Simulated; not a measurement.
# Single-point calculation of LuScP₂

LuScP₂ (4 atoms in the cell), computed with DFT, r2SCAN, plane waves, PAW, no spin polarisation.

The structure was built on a prototype by a generator; it need not be a known phase. The geometry comes from this level: r2SCAN. It belongs to a series of runs on one base structure; here: scf.mixing.preconditioner = none. Figures and captions count atoms from 1; the log counts them from 0 in places.

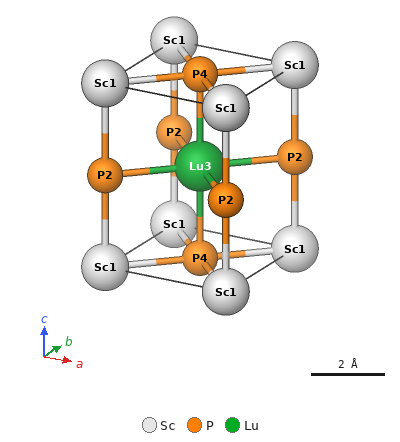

The structure (ball-and-stick view of the cell of the calculation, seen at an oblique angle; atoms are numbered from 1 in the order of the input). An atom can appear more than once, as a periodic image. Near neighbours in the periodic cell (some may lie outside the picture): Sc has 6 P at 2.71 Å; P has 4 Lu at 2.71 Å and 2 Sc at 2.71 Å; Lu has 6 P at 2.71 Å; P has 2 Lu at 2.71 Å and 4 Sc at 2.71 Å.

Input file:
```yaml
crystal:
  lattice:
    - [3.8346064292, 0.0, 0.0]
    - [0.0, 3.8346064292, 0.0]
    - [0.0, 0.0, 5.4223980031]
  atoms:
    - { symbol: Sc, position: [0.0, 0.0, 0.0] }
    - { symbol: P, position: [0.0, 0.0, 0.5] }
    - { symbol: Lu, position: [0.5, 0.5, 0.5] }
    - { symbol: P, position: [0.5, 0.5, 0.0] }
kpoints:
  mp_grid: { grid: [4, 4, 4] }
hamiltonian:
  xc: r2scan
scf:
  occupations: { method: fermi_dirac, width: 0.02 }
  n_extra_bands: 5
  mixing: { preconditioner: none }
output:
  forces: true
  stress: true
  eigenvalues: true
```

Machine: 4 threads of Arm Neoverse V1, 24 GiB of memory available, shared host.

Command:
```bash
dft run input.yaml --threads 4 --pin off --max-ram 3686MiB --backend cpu --events-out ev --progress --plain --runs-dir out
```

Output:
```
scf.n_extra_bands = 5 over 23 filled bands (N_el = 46.0): the run solves 28 bands
Engine: dft, aarch64-unknown-linux-gnu
Pseudopotentials: kind: paw
Pseudopotential: Sc, paw, valence charge 11, recommended cutoff 500 eV (meta_gga), Sc.paw
Pseudopotential: P, paw, valence charge 5, recommended cutoff 500 eV (meta_gga), P.paw
Pseudopotential: Lu, paw, valence charge 25, recommended cutoff 500 eV (meta_gga), Lu.paw
Functional definition: r2SCAN
  parameter k0 = 0.174
  parameter k1 = 0.065
  parameter a1 = 4.9479
  exchange = r2scan_x(k0 = k0, k1 = k1, a1 = a1)
  correlation = r2scan_c
Crystal: 4 atoms, lattice volume = 79.732 Å³
Basis set: ecut = 500 eV, 1963 PW (Γ), exchange–correlation on 120×120×160 points (64 copies of the dense FFT grid, shifted against one another)
Bands: 28, of which v1, the nominal top of the filled ones, is band 23 counted from 1 (22 counted from 0)
Symmetry: 16 space group operations
Space group: P4/mmm (ITA 123), of the structure as read, at distance tolerance 4.3e-5 Å
k-points: 18 of 64
Non-local potential: Sc, projectors of the file, l = 0: 3, l = 1: 2, l = 2: 3, l = 3: 1
Non-local potential: P, projectors of the file, l = 0: 2, l = 1: 2, l = 2: 2
Non-local potential: Lu, projectors of the file, l = 0: 3, l = 1: 2, l = 2: 2, l = 3: 3
PAW form: soft (Blöchl's): semilocal exchange-correlation on the pseudo side does not see the compensation charge
PAW frozen core: Sc, regenerated for the run's functional (the file was generated under x = pbe(κ = 0.804, μ = 0.2195149727645171), c = pbe(β = 0.06672455060314922))
PAW frozen core: P, regenerated for the run's functional (the file was generated under x = pbe(κ = 0.804, μ = 0.2195149727645171), c = pbe(β = 0.06672455060314922))
PAW frozen core: Lu, regenerated for the run's functional (the file was generated under x = pbe(κ = 0.804, μ = 0.2195149727645171), c = pbe(β = 0.06672455060314922))
PAW one-centre angular grid: Sc, 590 points (default); XC on 160 Gauss nodes
PAW one-centre angular grid: P, 302 points (default); XC on 160 Gauss nodes
PAW one-centre angular grid: Lu, 974 points (default); XC on 160 Gauss nodes
Initial density: superposition of atomic densities (neutral atoms: chi_scale 0, normalization atom), corrected by the library's trained network
Initial wavefunctions: pseudopotential atomic-orbital guess
Functional: x = r2scan, c = r2scan; τ floored in thin density (d = 2e-4 eV/Å³)
SCF iter   1: F=—  HF=-18409.505404 eV  |F-HF|=—  |Δ(HF+E_count)|=         —  Δρ=9.55e-3  dr2=8.11e-2  dr2_τ=3.80e-2  ethr=1.77e-3  ⟨swp⟩=6.7  Hψ=2223  notcnv=0
SCF iter   2: F=—  HF=-18409.584250 eV  |F-HF|=—  |Δ(HF+E_count)|=   7.88e-2  Δρ=8.20e-3  dr2=7.73e-2  dr2_τ=6.52e-3  ethr=1.76e-4  ⟨swp⟩=3.7  Hψ=1232  notcnv=0  defer=15
SCF iter   3: F=—  HF=-18409.555091 eV  |F-HF|=—  |Δ(HF+E_count)|=   2.92e-2  Δρ=2.73e-3  dr2=3.45e-3  dr2_τ=2.39e-4  ethr=1.68e-4  ⟨swp⟩=3.0  Hψ=1098  notcnv=0  defer=14
SCF iter   4: F=—  HF=-18409.556348 eV  |F-HF|=—  |Δ(HF+E_count)|=   1.26e-3  Δρ=9.93e-4  dr2=1.43e-3  dr2_τ=5.62e-5  ethr=7.50e-6  ⟨swp⟩=2.4  Hψ=841  notcnv=0  defer=14
SCF iter   5: F=—  HF=-18409.556099 eV  |F-HF|=—  |Δ(HF+E_count)|=   2.49e-4  Δρ=3.32e-4  dr2=4.09e-5  dr2_τ=6.61e-6  ethr=3.10e-6  ⟨swp⟩=2.0  Hψ=818  notcnv=0  defer=14
SCF iter   6: F=—  HF=-18409.556108 eV  |F-HF|=—  |Δ(HF+E_count)|=   8.29e-6  Δρ=9.56e-5  dr2=4.73e-6  dr2_τ=6.18e-7  ethr=8.89e-8  ⟨swp⟩=2.2  Hψ=766  notcnv=0  defer=14
SCF iter   7: F=—  HF=-18409.556109 eV  |F-HF|=—  |Δ(HF+E_count)|=   1.76e-6  Δρ=2.49e-5  dr2=3.55e-7  dr2_τ=4.45e-8  ethr=1.03e-8  ⟨swp⟩=2.0  Hψ=758  notcnv=0  defer=14
SCF iter   8: F=—  HF=-18409.556109 eV  |F-HF|=—  |Δ(HF+E_count)|=   1.09e-7  Δρ=1.45e-5  dr2=1.65e-7  dr2_τ=1.28e-8  ethr=2.17e-10  ⟨swp⟩=9.8  Hψ=2558  notcnv=0
SCF iter   9: F=-18409.556109 eV  HF=-18409.556109 eV  |F-HF|=1.31e-9  |Δ(HF+E_count)|=   2.20e-8  Δρ=2.98e-6  dr2=5.65e-9  dr2_τ=4.74e-10  ethr=2.17e-10  ⟨swp⟩=4.5  Hψ=1726  notcnv=0
SCF 1 converged in 9 iterations: F = -18409.556109 eV  dr2 = 5.65e-9
  greatest PAW one-centre occupation: 0.998 electrons in one spin orbital (limit 2), on the Sc atom at site 0 (counted from 0), in its partial waves of l = 0
```

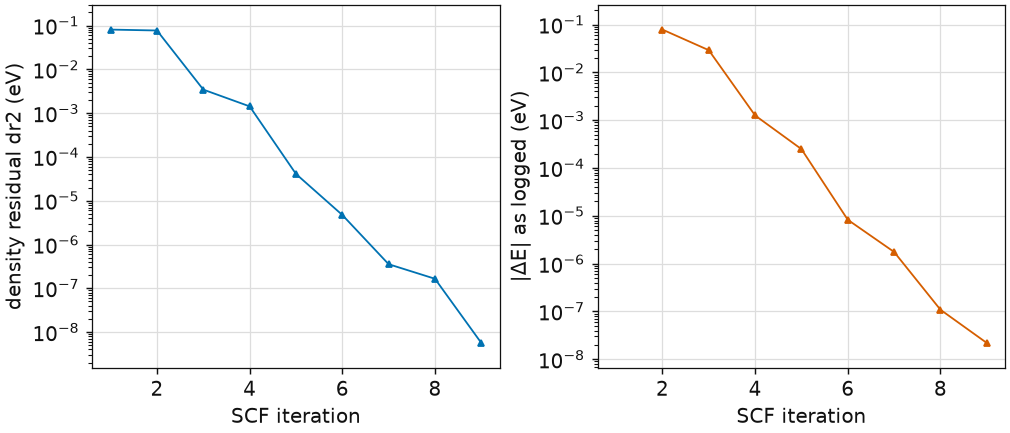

Convergence of the self-consistent field: density residual dr2 and size of the energy change against the SCF iteration. The residual falls at every step.

```
SCF converged after 9 iterations
Free energy (F): -18409.556109 eV
Harris-Foulkes:  -18409.556109 eV  (|F-HF|=1.31e-9)
Internal energy: -18409.554160 eV  (E = F + TS)
E sigma→0 (E₀):  -18409.555134 eV
Entropy (-TS):   -0.001950 eV (-0.487 meV/atom)
Fermi energy:    11.038518 eV
--- Per-component energies (eV) ---
  E_band       = -175.080057
  E_kinetic    = 825.348694
  E_local      = -8501.673520  (includes V_loc(G=0)·N_el)
  E_nonlocal   = 715.293527
  E_hartree    = 3548.821120
  E_xc         = -436.226200
  E_vxc        = -569.719639  (∫ρ·V_xc dr)
  E_paw        = -9498.148772  (= ΣΔE_a)
  E_vpaw       = 227.185600  (= ΣTr[D̂ρ^β])
  E_aug_tail   = 0.000020  (compensation charges beyond the density's cutoff)
  E_vtau       = 30.843808  (kinetic-family band-sum trace: ∫τ·v_τ [+ j·A + Jᵃ·Aᵃ] dr)
  E_ewald      = -5063.226375
  E_core_change = 0.257347  (= ΣΔE_core)
  E_smearing   = -0.001950  (= −TS)
  E_closure    = 0.000000  (closes the sum)
  Σ components = -18409.556109   (vs F -18409.556109, Δ=0.00e0)
--- Forces (eV/Å), atoms counted from 1 ---
  atom   1  Sc    -0.00000000    -0.00000000     0.00000000
  atom   2  P     -0.00000000     0.00000000     0.00000000
  atom   3  Lu     0.00000000     0.00000000     0.00000000
  atom   4  P      0.00000000     0.00000000     0.00000000
  max |Σ_I F_I| component: 3.55e-30 eV/Å
--- Stress (GPa, compression-positive) ---
       -0.067221       0.000000       0.000000
        0.000000      -0.067221       0.000000
        0.000000       0.000000      -0.557413
  P = ⅓ Tr σ = -0.2306 GPa (-2.306 kbar)
--- Band table (eV; the first three rows and the last of 18) ---
  k-point 0: bands = ["-45.9955", "-40.5253", "-18.1642", "-18.1322", "-18.1322", "-16.0897", "-16.0345", "-16.0345", "-0.5156", "1.1167", "6.7352", "6.7352", "6.7598", "6.8125", "6.8178", "6.8178", "6.8271", "7.5826", "10.1731", "10.1731", "10.7560", "11.7749", "11.7749", "11.7775", "12.5973", "12.5973", "12.6729", "12.8709"]
  k-point 1: bands = ["-45.9955", "-40.5253", "-18.1649", "-18.1321", "-18.1321", "-16.0948", "-16.0346", "-16.0346", "-0.2403", "0.9748", "6.7341", "6.7341", "6.7549", "6.8113", "6.8224", "6.8224", "6.8267", "7.4848", "9.8596", "10.1967", "10.1967", "10.9761", "11.0368", "11.0368", "12.3101", "12.9293", "13.6177", "13.6177"]
  k-point 2: bands = ["-45.9955", "-40.5253", "-18.1655", "-18.1319", "-18.1319", "-16.0998", "-16.0347", "-16.0347", "0.2692", "0.5882", "6.7330", "6.7330", "6.7338", "6.8101", "6.8263", "6.8270", "6.8270", "7.9261", "8.2565", "10.3102", "10.3102", "10.5475", "10.5475", "11.5163", "11.6370", "12.9941", "14.3756", "14.3756"]
  k-point 17: bands = ["-45.9904", "-40.5201", "-18.1733", "-18.1733", "-18.1573", "-16.1317", "-16.1317", "-16.0797", "1.2449", "1.5700", "6.7390", "6.7792", "6.7792", "6.8191", "6.8191", "6.8349", "6.8440", "7.9670", "7.9670", "8.3423", "8.4131", "8.4131", "8.6294", "13.6662", "13.6662", "14.1877", "14.5251", "14.7801"]
```

Results in brief:

| quantity | value |
| --- | --- |
| outcome | converged |
| space group (tolerance 0.01 Å) | P4/mmm (123) |
| electrons treated | 46 |
| free energy | −18409.5561 eV |
| Fermi energy | 11.039 eV |
| band gap | none (metallic) |
| pressure | −0.23 GPa |
| largest force (length of the vector) | under 0.001 eV/Å |
| wall time | 2.4 s (CPU time 8.7 s) |
| peak memory | 0.57 GiB |

Settings chosen away from the usual ones: scf.mixing.preconditioner = none.
